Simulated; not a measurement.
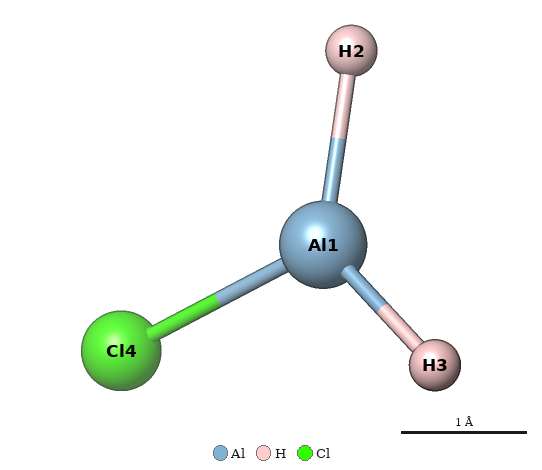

Orthographic view. Atoms fade into the background with distance from the viewer. The geometry was computed by an optimisation with PBE0-D4/def2-TZVP.

Write a Z-matrix (Å, degrees) in the order of the atom numbers, with these reference atoms: 2 to 1; 3 to 1, 2; 4 to 1, 3, 2.

```
Al 
H    1   1.575
H    1   1.575   2   125.0
Cl   1   2.097   3   117.5   2   180.0
```

Timing: a run of the PBE0-D4/def2-TZVP relaxation behind this (4 atoms in its input) took 2.3 s on 4 threads of Arm Neoverse V1. The host was shared with other jobs. The program was a development build.
